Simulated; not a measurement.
# 1T-PbCl2 bilayer (AA) in a perpendicular field

Wanted: the out-of-plane response of the 1T-PbCl2 bilayer (AA). A positive field points along +c.

Method: plane-wave DFT, PBE-D3(BJ), built-in PAW.

## Step 1: Starting point

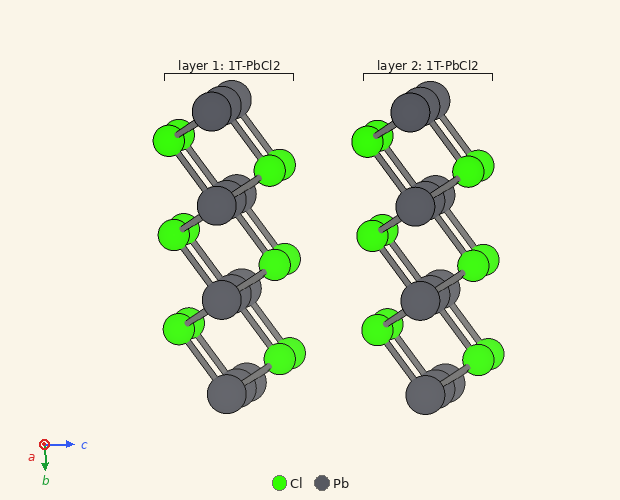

The starting structure, seen from the side, with the c axis across the page (chlorine green, lead dark grey). 2×3×1 cells are drawn. Some periodic images of atoms are drawn too.

The cell holds 6 atoms: 4 Cl and 2 Pb. Cell: a = 3.375 Å, b = 3.375 Å, c = 48.789 Å, α = 90.0°, β = 90.0°, γ = 120.0°. Regions: layer 1: 1T-PbCl2, 3 atoms (2 Cl and 1 Pb); layer 2: 1T-PbCl2, 3 atoms (2 Cl and 1 Pb). Vacuum lies along c.

## Step 2: Relaxation

The starting cell is a guess, so the in-plane lattice and the atoms are relaxed first, with the slab cut off from its images along the normal.

File input.yaml:

```yaml
crystal:
  lattice:
    - [3.374642, 0.0, 0.0]
    - [-1.687321, 2.9225257007, 0.0]
    - [0.0, 0.0, 48.7886225744]
  atoms:
    - { symbol: Cl, position: [0.6666666667, 0.3333333333, 0.4089068096] }
    - { symbol: Pb, position: [0.0, 0.0, 0.4385685538] }
    - { symbol: Cl, position: [0.3333333333, 0.6666666667, 0.468230298] }
    - { symbol: Cl, position: [0.6666666667, 0.3333333333, 0.531769702] }
    - { symbol: Pb, position: [0.0, 0.0, 0.5614314462] }
    - { symbol: Cl, position: [0.3333333333, 0.6666666667, 0.5910931904] }
  periodic: [true, true, false]
kpoints:
  mp_grid: { grid: [12, 12, 1] }
hamiltonian:
  xc: pbe
  dispersion: d3bj
scf:
  occupations: { method: fermi_dirac, width: 0.05 }
  convergence: { dr2_threshold: 1.0e-09 }
relax:
  f_tol: 0.004
  max_steps: 90
  cell: {}
output:
  write_potential: true
  write_density: true
  volumetric_format: npy
```

Started as:

```bash
> dft run input.yaml --threads 2 --pin off --max-ram 3072MiB --backend cpu --events-out ev --progress --plain --runs-dir out
```

Numbers of over 12 decimals in the logs are rounded to 6 here.

Log:

```text
Warning: relax.cell: scf.convergence.dr2_threshold = 1e-9 eV is looser than the 1.68170832074e-10 eV advised for a relaxation that steers and ends on the stress (1e-10 eV for each atom of the cell: 6, times the square of relax.cell.stress_2d_tol = 0.05 N/m over 18.9 Å (the atoms' height at the walk's start and 5 Å past either face), 2.647e-2 GPa, over a crystal's default 0.05). What an SCF threshold leaves in a stress goes as its square root, and in the free energy as the threshold itself, and one threshold admits the most on a small cell: [figures from the program's tests cut] Set scf.convergence.dr2_threshold to 1.68170832074e-10 eV or tighter. [rest of the remark cut]
Engine: dft, aarch64-unknown-linux-gnu
Pseudopotentials: kind: paw
Pseudopotential: Cl, paw, valence charge 7, recommended cutoff 420 eV (normal), Cl.paw
Pseudopotential: Pb, paw, valence charge 14, recommended cutoff 420 eV (normal), Pb.paw
Functional definition: PBE
  parameter kappa = 0.804
  parameter beta = 0.066725
  exchange = pbe_x(kappa = kappa, mu = beta*pi^2/3)
  correlation = pbe_c(beta = beta)
Crystal: 6 atoms, lattice volume = 481.177 Å³
Basis set: ecut = 420 eV, 9463 PW (Γ), exchange–correlation on 48×48×720 points (8 copies of the dense FFT grid, shifted against one another)
Bands: 34, of which v1, the nominal top of the filled ones, is band 28 counted from 1 (27 counted from 0)
Symmetry: 12 space group operations
Space group: P-3m1 (ITA 164), of the structure as read, at distance tolerance 7.8e-5 Å
k-points: 19 of 144
Non-local potential: Cl, projectors of the file, l = 0: 2, l = 1: 2, l = 2: 2
Non-local potential: Pb, projectors of the file, l = 0: 2, l = 1: 2, l = 2: 2, l = 3: 2
PAW form: soft (Blöchl's): semilocal exchange-correlation on the pseudo side does not see the compensation charge
PAW one-centre angular grid: Cl, 110 points (default); XC on 64 Gauss nodes
PAW one-centre angular grid: Pb, 590 points (default); XC on 64 Gauss nodes
Initial density: superposition of atomic densities (neutral atoms: chi_scale 0, normalization atom), corrected by the library's trained network
Initial wavefunctions: pseudopotential atomic-orbital guess
Functional: x = pbe(κ = 0.804, μ = 0.219515), c = pbe(β = 0.066725)
SCF iter   1: F=—  HF=-28127.863920 eV  |F-HF|=—  |Δ(HF+E_count)|=         —  Δρ=2.84e-3  dr2=6.89e-2  ethr=1.77e-3  ⟨swp⟩=24.3  Hψ=6902  notcnv=0
preconditioner: auto → Resta (q_TF=auto, 1.906 Å⁻¹)  ε∞=1.7  [insulator: Δε(μ)=1.880 eV  Ē_g=15.655 eV  σ=0.050 eV  W_gap=1.00  n_scr=28 (ndim 8)  ℏωp=12.7 eV  f_vac=0.744  D(μ)=0.00/eV (n_scr^D=0)  ε∞_Penn≈1.7  vacuum switching on, ρ_ref=1.8e-2 e/Å³]
SCF iter   2: F=—  HF=-28127.853717 eV  |F-HF|=—  |Δ(HF+E_count)|=   1.02e-2  Δρ=2.08e-3  dr2=5.87e-2  ethr=1.23e-4  ⟨swp⟩=5.3  Hψ=2129  notcnv=0  defer=28
SCF iter   3: F=—  HF=-28127.851259 eV  |F-HF|=—  |Δ(HF+E_count)|=   2.46e-3  Δρ=1.41e-3  dr2=3.05e-2  ethr=1.05e-4  ⟨swp⟩=4.3  Hψ=1295  notcnv=0  defer=28
SCF iter   4: F=—  HF=-28127.848826 eV  |F-HF|=—  |Δ(HF+E_count)|=   2.43e-3  Δρ=6.20e-4  dr2=2.46e-3  ethr=5.44e-5  ⟨swp⟩=3.0  Hψ=966  notcnv=0  defer=28
SCF iter   5: F=—  HF=-28127.848910 eV  |F-HF|=—  |Δ(HF+E_count)|=   8.36e-5  Δρ=1.68e-4  dr2=1.63e-4  ethr=4.39e-6  ⟨swp⟩=3.5  Hψ=1393  notcnv=0  defer=28
SCF iter   6: F=—  HF=-28127.848958 eV  |F-HF|=—  |Δ(HF+E_count)|=   4.80e-5  Δρ=4.41e-5  dr2=7.97e-6  ethr=2.92e-7  ⟨swp⟩=3.4  Hψ=1414  notcnv=0  defer=28
SCF iter   7: F=—  HF=-28127.848969 eV  |F-HF|=—  |Δ(HF+E_count)|=   1.12e-5  Δρ=7.94e-6  dr2=6.60e-7  ethr=1.42e-8  ⟨swp⟩=3.4  Hψ=1546  notcnv=0  defer=28
SCF iter   8: F=—  HF=-28127.848848 eV  |F-HF|=—  |Δ(HF+E_count)|=   1.21e-4  Δρ=1.95e-6  dr2=1.85e-8  ethr=1.18e-9  ⟨swp⟩=3.3  Hψ=1366  notcnv=0  defer=28
SCF iter   9: F=—  HF=-28127.848848 eV  |F-HF|=—  |Δ(HF+E_count)|=   9.07e-9  Δρ=4.15e-7  dr2=1.11e-9  ethr=3.30e-11  ⟨swp⟩=3.7  Hψ=1731  notcnv=0  defer=28
SCF iter  10: F=-28127.848848 eV  HF=-28127.848848 eV  |F-HF|=7.64e-11  |Δ(HF+E_count)|=  8.48e-10  Δρ=1.06e-7  dr2=6.24e-11  ethr=1.79e-12  ⟨swp⟩=12.9  Hψ=5970  notcnv=0
SCF 1 converged in 10 iterations: F = -28127.848848 eV  dr2 = 6.24e-11
  greatest PAW one-centre occupation: 0.986 electrons in one spin orbital (limit 2), on the Pb atom at site 4 (counted from 0), in its partial waves of l = 2
relax step   1: F+E_penalty+E_count = -28127.84884838 eV  Δ(F+E_penalty+E_count) = +0.000e0 eV  max|allowed force component| = 7.412e0 eV/Å  Δτ_max = 0.0000 Å  P = +78.617 N/m  Ω = 481.177 Å³  fix = [c, alpha, beta]  reactions: c +0.000 N/m  (10 SCF iters, accepted)
Crystal: 6 atoms, lattice volume = 503.814 Å³
Basis set: ecut = 420 eV, 9751 PW (Γ), exchange–correlation on 48×48×720 points (8 copies of the dense FFT grid, shifted against one another)
Initial density: handed on by an earlier stage of this run
Initial wavefunctions: those handed on with the density
iter 1 solved again at ethr=6.78e-4 eV; its pass at ethr=3.10e-3 eV (dr2=3.80e-1 eV) is discarded
SCF iter   1: F=—  HF=-28133.882039 eV  |F-HF|=—  |Δ(HF+E_count)|=         —  Δρ=4.96e-3  dr2=3.78e-1  ethr=6.78e-4  ⟨swp⟩=2.1  Hψ=5474  notcnv=0  defer=1
preconditioner: auto → Resta (q_TF=auto, 1.892 Å⁻¹)  ε∞=1.7  [insulator: Δε(μ)=2.319 eV  Ē_g=14.774 eV  σ=0.050 eV  W_gap=1.00  n_scr=28 (ndim 8)  ℏωp=12.4 eV  f_vac=0.738  D(μ)=0.00/eV (n_scr^D=0)  ε∞_Penn≈1.7  vacuum switching on, ρ_ref=1.6e-2 e/Å³]
SCF iter   2: F=—  HF=-28133.794544 eV  |F-HF|=—  |Δ(HF+E_count)|=   8.75e-2  Δρ=1.97e-3  dr2=3.04e-2  ethr=6.75e-4  ⟨swp⟩=4.2  Hψ=1512  notcnv=0  defer=7
SCF iter   3: F=—  HF=-28133.791533 eV  |F-HF|=—  |Δ(HF+E_count)|=   3.01e-3  Δρ=1.03e-3  dr2=6.05e-3  ethr=5.44e-5  ⟨swp⟩=3.4  Hψ=1561  notcnv=0  defer=11
SCF iter   4: F=—  HF=-28133.792939 eV  |F-HF|=—  |Δ(HF+E_count)|=   1.41e-3  Δρ=6.36e-4  dr2=9.54e-3  ethr=1.08e-5  ⟨swp⟩=3.5  Hψ=1604  notcnv=0  defer=11
SCF iter   5: F=—  HF=-28133.792108 eV  |F-HF|=—  |Δ(HF+E_count)|=   8.31e-4  Δρ=1.51e-4  dr2=8.92e-5  ethr=1.08e-5  ⟨swp⟩=2.8  Hψ=1054  notcnv=0  defer=11
SCF iter   6: F=—  HF=-28133.792162 eV  |F-HF|=—  |Δ(HF+E_count)|=   5.32e-5  Δρ=4.95e-5  dr2=1.03e-5  ethr=1.59e-7  ⟨swp⟩=3.3  Hψ=1646  notcnv=0  defer=11
SCF iter   7: F=—  HF=-28133.792174 eV  |F-HF|=—  |Δ(HF+E_count)|=   1.25e-5  Δρ=1.20e-5  dr2=6.22e-7  ethr=1.83e-8  ⟨swp⟩=3.6  Hψ=1584  notcnv=0  defer=11
SCF iter   8: F=—  HF=-28133.792052 eV  |F-HF|=—  |Δ(HF+E_count)|=   1.22e-4  Δρ=3.42e-6  dr2=3.60e-8  ethr=1.11e-9  ⟨swp⟩=3.1  Hψ=1489  notcnv=0  defer=11
[...]
relax step   7: F+E_penalty+E_count = -28138.49232271 eV  Δ(F+E_penalty+E_count) = -1.795e-2 eV  max|allowed force component| = 5.915e-2 eV/Å  Δτ_max = 0.0770 Å  P = -0.396 N/m  Ω = 728.901 Å³  energy of the carried Pulay correction = -6.838e-3 eV  fix = [c, alpha, beta]  reactions: c -0.000 N/m  (9 SCF iters, accepted)
relax step   8: F+E_penalty+E_count = -28138.49374821 eV  Δ(F+E_penalty+E_count) = -1.425e-3 eV  max|allowed force component| = 2.550e-2 eV/Å  Δτ_max = 0.0154 Å  P = -0.137 N/m  Ω = 727.785 Å³  energy of the carried Pulay correction = -6.813e-3 eV  fix = [c, alpha, beta]  reactions: c -0.000 N/m  (8 SCF iters, accepted)
relax step   9: F+E_penalty+E_count = -28138.49408535 eV  Δ(F+E_penalty+E_count) = -3.371e-4 eV  max|allowed force component| = 2.322e-3 eV/Å  Δτ_max = 0.0154 Å  P = -0.004 N/m  Ω = 727.756 Å³  energy of the carried Pulay correction = -6.812e-3 eV  fix = [c, alpha, beta]  reactions: c -0.000 N/m  (8 SCF iters, accepted)
relax step  10: F+E_penalty+E_count = -28138.49409663 eV  Δ(F+E_penalty+E_count) = -1.127e-5 eV  max|allowed force component| = 3.580e-4 eV/Å  Δτ_max = 0.0063 Å  P = +0.002 N/m  Ω = 727.940 Å³  energy of the carried Pulay correction = -6.816e-3 eV  fix = [c, alpha, beta]  reactions: c +0.000 N/m  (7 SCF iters, accepted)
relax step  11: F+E_penalty+E_count = -28138.63509165 eV  Δ(F+E_penalty+E_count) = -1.410e-1 eV  max|allowed force component| = 8.130e-4 eV/Å  Δτ_max = 0.0000 Å  P = +2.063 N/m  Ω = 727.940 Å³  fix = [c, alpha, beta]  reactions: c +0.000 N/m  stress off target by 2.06e0 N/m on what of the cell is left free  SCF on the basis re-selected at this cell (its energy is not comparable with the rows above)  (8 SCF iters)
relax step  12: F+E_penalty+E_count = -28138.69902240 eV  Δ(F+E_penalty+E_count) = -6.393e-2 eV  max|allowed force component| = 1.480e-2 eV/Å  Δτ_max = 0.1343 Å  P = +1.020 N/m  Ω = 761.332 Å³  energy of the carried Pulay correction = -5.650e-4 eV  fix = [c, alpha, beta]  reactions: c +0.000 N/m  (10 SCF iters, accepted)
relax step  13: F+E_penalty+E_count = -28138.72002408 eV  Δ(F+E_penalty+E_count) = -2.100e-2 eV  max|allowed force component| = 5.080e-3 eV/Å  Δτ_max = 0.1436 Å  P = +0.026 N/m  Ω = 794.257 Å³  energy of the carried Pulay correction = -1.212e-3 eV  fix = [c, alpha, beta]  reactions: c +0.000 N/m  (9 SCF iters, accepted)
relax step  14: F+E_penalty+E_count = -28138.72006756 eV  Δ(F+E_penalty+E_count) = -4.348e-5 eV  max|allowed force component| = 1.061e-3 eV/Å  Δτ_max = 0.0111 Å  P = -0.004 N/m  Ω = 796.245 Å³  energy of the carried Pulay correction = -1.254e-3 eV  fix = [c, alpha, beta]  reactions: c -0.000 N/m  (7 SCF iters, accepted)
iter 1 solved again at ethr=1.96e-7 eV; its pass at ethr=3.10e-3 eV (dr2=1.10e-4 eV) is discarded
SCF iter   1: F=—  HF=-28138.720881 eV  |F-HF|=—  |Δ(HF+E_count)|=         —  Δρ=4.58e-5  dr2=3.10e-6  ethr=1.96e-7  ⟨swp⟩=5.5  Hψ=6940  notcnv=0
preconditioner: auto → Resta (q_TF=auto, 1.753 Å⁻¹)  ε∞=1.5  [insulator: Δε(μ)=2.925 eV  Ē_g=13.353 eV  σ=0.050 eV  W_gap=1.00  n_scr=80 (ndim 8)  ℏωp=9.8 eV  f_vac=0.754  D(μ)=0.00/eV (n_scr^D=0)  ε∞_Penn≈1.5  vacuum switching on, ρ_ref=1.3e-2 e/Å³]
SCF iter   2: F=—  HF=-28138.721159 eV  |F-HF|=—  |Δ(HF+E_count)|=   2.79e-4  Δρ=2.16e-5  dr2=5.60e-7  ethr=5.54e-9  ⟨swp⟩=2.4  Hψ=1253  notcnv=0
SCF iter   3: F=—  HF=-28138.721217 eV  |F-HF|=—  |Δ(HF+E_count)|=   5.72e-5  Δρ=4.21e-6  dr2=3.73e-8  ethr=1.00e-9  ⟨swp⟩=2.6  Hψ=1316  notcnv=0
SCF iter   4: F=—  HF=-28138.721221 eV  |F-HF|=—  |Δ(HF+E_count)|=   4.83e-6  Δρ=8.08e-7  dr2=5.62e-9  ethr=6.65e-11  ⟨swp⟩=2.6  Hψ=1271  notcnv=0
SCF iter   5: F=-28138.721221 eV  HF=-28138.721221 eV  |F-HF|=5.91e-9  |Δ(HF+E_count)|=   1.62e-7  Δρ=1.66e-7  dr2=2.47e-10  ethr=1.79e-12  ⟨swp⟩=15.4  Hψ=5855  notcnv=0
SCF 15 converged in 5 iterations: F = -28138.721221 eV  dr2 = 2.47e-10
relax step  15: F+E_penalty+E_count = -28138.72122150 eV  Δ(F+E_penalty+E_count) = -1.154e-3 eV  max|allowed force component| = 1.120e-3 eV/Å  Δτ_max = 0.0000 Å  P = -0.006 N/m  Ω = 796.245 Å³  fix = [c, alpha, beta]  reactions: c -0.000 N/m  stress off target by 6.40e-3 N/m on what of the cell is left free  SCF on the basis re-selected at this cell (its energy is not comparable with the rows above)  (5 SCF iters)
basis re-selected at this cell: Δ(F+E_penalty+E_count) = -1.154e-3 eV, ΔP = -0.002 N/m vs the last step (what re-selecting the basis moved, of the pressure what is left beyond the Pulay correction that the steps carried, after the strain that the cell walked since its last selection, with what the two solves' SCF thresholds leave and, on support functions, any second-order correction that the steps lacked; it is no m [...]
WARN: The output density's exchange-correlation potential varies sharply where the density is thin. Do not read a vacuum level from v_tot or v_xc, or from such a field of the output density. On a cell that repeats whose density bears no net charge and no dipole along the vacuum's axis use v_es (v_loc + v_h of the components); under efield.dipole_correction with no amplitude use v_es + v_field, which holds any externa [...]
SCF converged after 5 iterations
Free energy (F): -28138.721221 eV
Harris-Foulkes:  -28138.721221 eV  (|F-HF|=5.91e-9)
Internal energy: -28138.721221 eV  (E = F + TS)
E sigma→0 (E₀):  -28138.721221 eV
Fermi energy:    -5.729002 eV
--- Per-component energies (eV) ---
  E_band       = -886.421835
  E_kinetic    = 1214.343810
  E_local      = -153750.878496  (includes V_loc(G=0)·N_el)
  E_nonlocal   = 813.981619
  E_hartree    = 76116.167578
  E_xc         = -870.623811
  E_vxc        = -752.758436  (∫ρ·V_xc dr)
  E_paw        = -23440.417240  (= ΣΔE_a)
  E_vpaw       = -643.444322  (= ΣTr[D̂ρ^β])
  E_aug_tail   = 0.000456  (compensation charges beyond the density's cutoff)
  E_ewald      = 71779.772188
  E_disp       = -1.067325  (pairwise vdW)
  E_smearing   = -0.000000  (= −TS)
  E_closure    = 0.000000  (closes the sum)
  Σ components = -28138.721221   (vs F -28138.721221, Δ=0.00e0)
--- Forces (eV/Å), atoms counted from 1 ---
  atom   1  Cl     0.00000000     0.00000000     0.00112048
  atom   2  Pb     0.00000000     0.00000000    -0.00011869
  atom   3  Cl     0.00000000    -0.00000000    -0.00082798
  atom   4  Cl     0.00000000     0.00000000     0.00082798
  atom   5  Pb     0.00000000    -0.00000000     0.00011869
  atom   6  Cl     0.00000000    -0.00000000    -0.00112048
  max |Σ_I F_I| component: 9.25e-18 eV/Å
--- 2D stress c σ (N/m, compression-positive) ---
       -0.006400      -0.000000       0.000000
       -0.000000      -0.006400       0.000000
        0.000000       0.000000      -0.000000
  P = ½ c Tr σ = -0.0064 N/m
--- Band table (eV; the first three rows and the last of 19) ---
  k-point 0: bands = [... 24 lower, -8.5522, -8.2931, -8.0743, -7.6136, -4.3127, -4.1523, -2.5249, -2.5249, ... 2 higher]
  k-point 1: bands = [... 24 lower, -8.5116, -8.2579, -7.9205, -7.6102, -4.1538, -4.0047, -2.5966, -2.5501, ... 2 higher]
  k-point 2: bands = [... 24 lower, -8.4601, -8.2132, -7.6906, -7.5901, -3.8087, -3.6545, -2.7903, -2.5870, ... 2 higher]
  k-point 18: bands = [... 24 lower, -8.2789, -8.2789, -7.4535, -7.2378, -2.3231, -2.3231, -2.1144, -2.1144, ... 2 higher]
--- Relaxed structure (13 steps of the walk, 13 accepted, 2 SCFs on fresh bases) ---
  F+E_penalty+E_count = -28138.72122150 eV   max|allowed force component| = 1.120e-3 eV/Å   (the final SCF, on the basis selected at the relaxed cell)
  cell:  # Å, volume = 796.2445 Å³
    - [4.341088, 0, 0]
    - [-2.170544, 3.759493, 0]
    - [0, 0, 48.7886225744]
  atoms:
    - { symbol: Cl, position: [0.666667, 0.333333, 0.410287] }
    - { symbol: Pb, position: [2.8488395075079407e-18, 0, 0.441231] }
    - { symbol: Cl, position: [0.333333, 0.666667, 0.471960] }
    - { symbol: Cl, position: [0.666667, 0.333333, 0.528040] }
    - { symbol: Pb, position: [-2.848839507507945e-18, 0, 0.558769] }
    - { symbol: Cl, position: [0.333333, 0.666667, 0.589713] }
```

It took 7.1 min on 2 threads of Arm Neoverse N1, shared host; peak memory 1.1 GiB.

The steps of the relaxation:

```
step  energy less that of the first step (eV)  largest force component (eV/Å)  volume (Å³)
   1                                   0.0000                          7.4116       481.18
   2                                  -5.9432                          3.7413       503.81
   3                                  -8.7664                          1.3765       545.01
   4                                  -9.8689                          0.4966       597.01
   5                                 -10.4066                          0.0759       651.34
   6                                 -10.6255                          0.0685       706.76
   7                                 -10.6435                          0.0591       728.90
   8                                 -10.6449                          0.0255       727.79
   9                                 -10.6452                          0.0023       727.76
  10                                 -10.6452                          0.0004       727.94
 11*                                 -10.7862                          0.0008       727.94
  12                                 -10.8502                          0.0148       761.33
  13                                 -10.8712                          0.0051       794.26
  14                                 -10.8712                          0.0011       796.24
 15*                                 -10.8724                          0.0011       796.24
```

Relaxation steps marked * repeat the geometry before them on a plane-wave basis chosen anew for their cell, so energy and pressure can jump there.

Forces are held to the 12 operations that the run works with; a distortion that breaks them can't arise in this run.

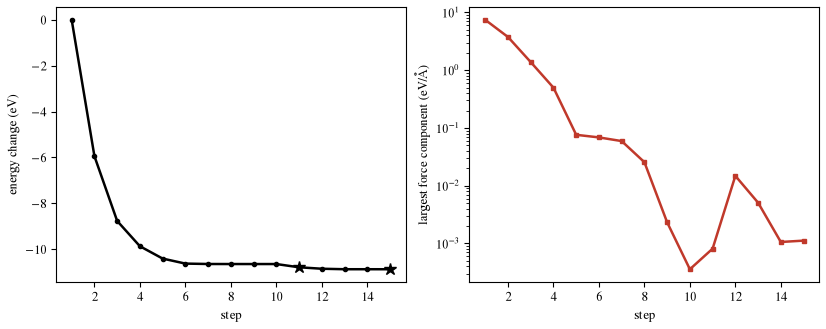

Energy and largest force along the relaxation. Stars mark steps on a basis chosen anew.

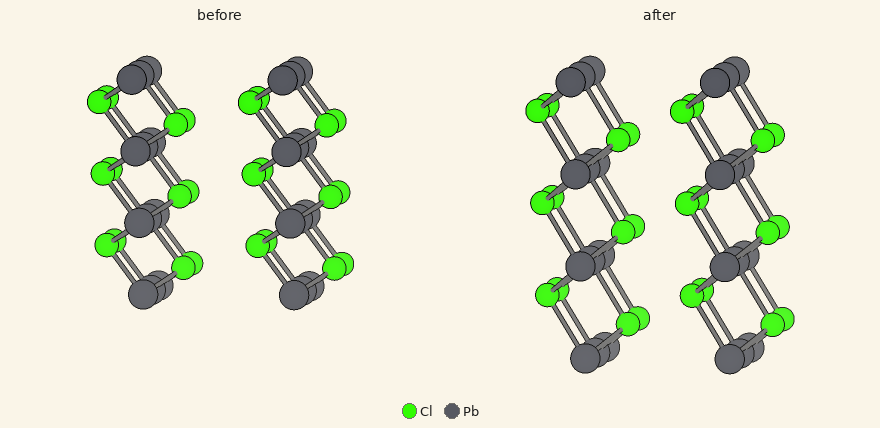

Before and after, at one scale.

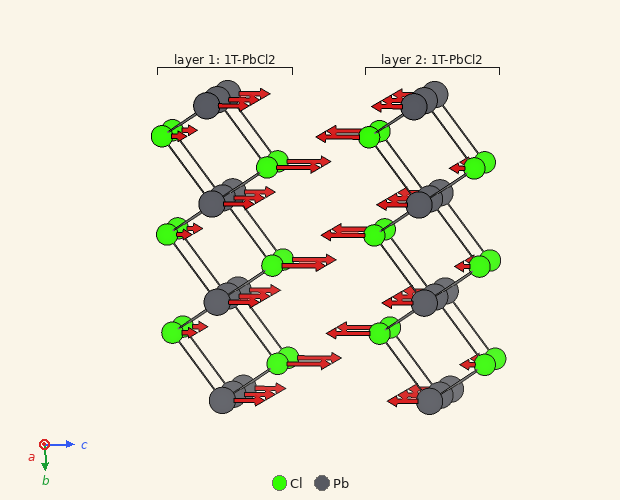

Displacements in the relaxation, exaggerated, measured against the changing cell; the longest in the cell stands for 0.18 Å. 2×3×1 cells are drawn. Some periodic images of atoms are drawn too.

```
cell as run  before  after   change
      a (Å)   3.375  4.341  +28.6 %
      b (Å)   3.375  4.341  +28.6 %
```

The atoms that moved most (Å, along periodic axes as changes of fractional coordinates times the final cell, across vacuum about the mean position):

```
atom     dx     dy      dz  length
 Cl4  0.000  0.000  -0.182   0.182
 Cl3  0.000  0.000   0.182   0.182
 Pb5  0.000  0.000  -0.130   0.130
 Pb2  0.000  0.000   0.130   0.130
 Cl1  0.000  0.000   0.067   0.067
 Cl6  0.000  0.000  -0.067   0.067
```

The relaxed structure:

```xyz
6
Lattice="4.3411 0.0000 0.0000 -2.1705 3.7595 0.0000 0.0000 0.0000 48.7886" Properties=species:S:1:pos:R:3
Cl    2.1705    1.2532   20.0173
Pb    0.0000    0.0000   21.5270
Cl    0.0000    2.5063   23.0263
Cl    2.1705    1.2532   25.7624
Pb    0.0000    0.0000   27.2616
Cl    0.0000    2.5063   28.7713
```

This step gave:

```yaml
gap_on_the_k_mesh: 2.925 eV
```

The lattice constant a goes from 3.375 to 4.341 Å.

[end of part 1 of 3]

[Logs are printed without paths, hosts, clocks, repeated set-up lines and the standing remarks that a program may print on its own settings, such as how far it seeks lower states.]

[Hosts, paths, dates, database ids (printed as entryN), source tags and the programs' standing remarks are cut or masked in the printed files.]

[Maps of the electrostatic potential energy from the program leave out the sawtooth potential of an applied field or a dipole correction, so their vacuum need not be flat; planar profiles and work functions include it.]
